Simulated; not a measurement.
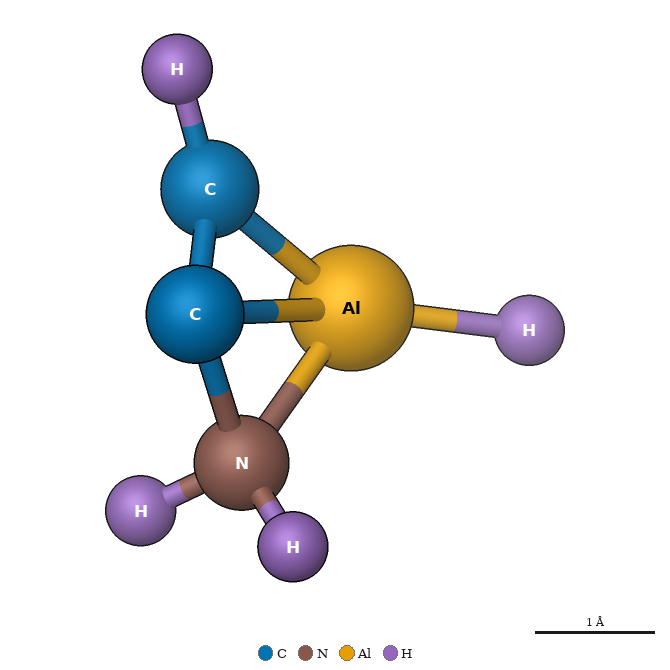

A ball-and-stick model of a molecule.

The computed structure is the end point of a PBE0-D4/def2-TZVP optimisation. No frequency run is at hand to confirm it as a minimum.

What is the molecular formula?

C₂H₄AlN, 8 atoms: 2 carbon, 4 hydrogen, 1 aluminium and 1 nitrogen.

How many bonds of each kind are drawn?

2 N–H, 2 C–Al, 1 C–N, 1 C–H, 1 Al–H, 1 C–C, 1 Al–N. Sticks follow a distance rule.

Which point group does it belong to?

C1.

How many atoms are distinct by symmetry?

8: 1 C, 1 N, 1 C, 1 Al, 1 H, 1 H, 1 H, 1 H.

The parts below concern this one geometry. Atoms keep their numbers from picture to picture.

**Charges**

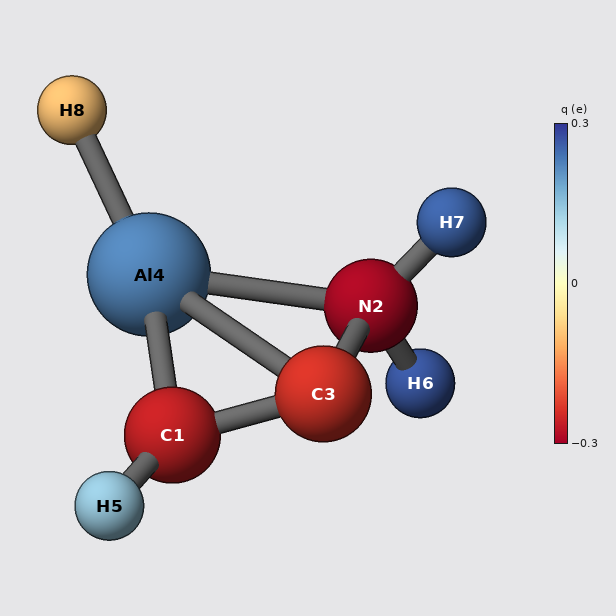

Atoms are coloured by their Mulliken charges. No frequency run is at hand to confirm it as a minimum. Level of theory: RKS PBE0-D4/def2-TZVP.

Give the Mulliken charges atom by atom.

```json
{"atom": "C1", "value (e)": "−0.26"}
{"atom": "N2", "value (e)": "−0.28"}
{"atom": "C3", "value (e)": "−0.23"}
{"atom": "Al4", "value (e)": "0.22"}
{"atom": "H5", "value (e)": "0.14"}
{"atom": "H6", "value (e)": "0.26"}
{"atom": "H7", "value (e)": "0.25"}
{"atom": "H8", "value (e)": "−0.09"}
```

**Electronic properties**

No frequency run is at hand to confirm it as a minimum. Method: RKS PBE0-D4/def2-TZVPP.

Estimate the LUMO energy (Kohn–Sham orbital).

−1.41 eV.

Estimate the HOMO energy (Kohn–Sham orbital).

−5.21 eV.

Give the dispersion correction at this level.

−12.2 kJ/mol.

**Dipole moment**

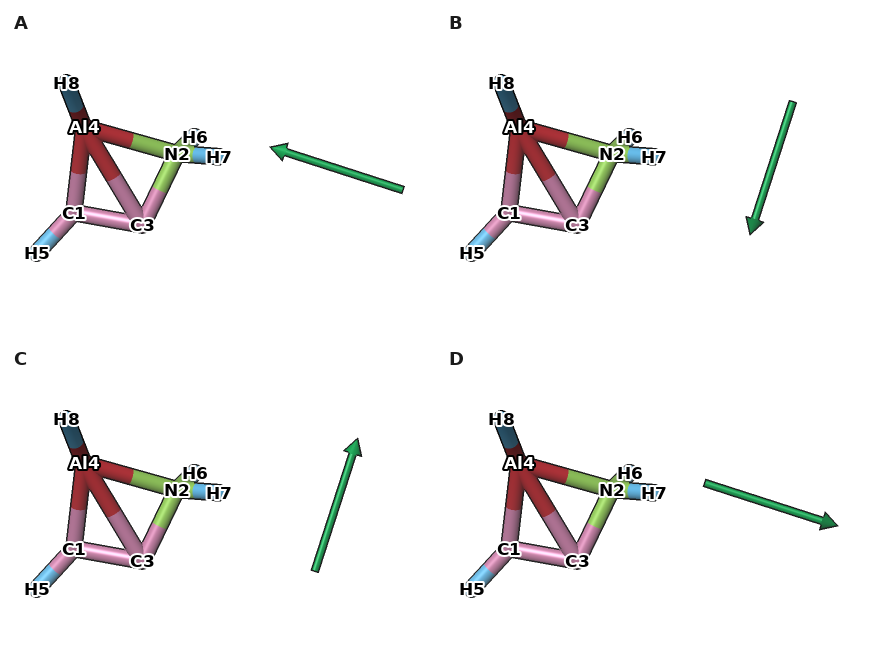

The same molecule four times, each with an arrow. No frequency run is at hand to confirm it as a minimum. Method: RKS PBE0-D4/def2-TZVP.

Which arrow points along the dipole moment, from the negative to the positive end?

C. The dipole moment is 3.50 D; it points from the side of H5 to the side of H8 (the outermost atoms at the two ends).

Mulliken values depend strongly on the basis set and can even reverse the polarity of a bond.

Wall time of the runs with 8 atoms in the input: PBE0-D4/def2-TZVPP, 2.4 s; PBE0-D4/def2-TZVP, 27 s. They ran on 2 threads of Arm Neoverse V2. Launch command: `dft run in.yaml --threads 2 --pin off --events-out ev --progress --plain --max-ram 4352MiB`. This isn't a like-for-like benchmark. The hosts were shared with other jobs. The program was a development build.
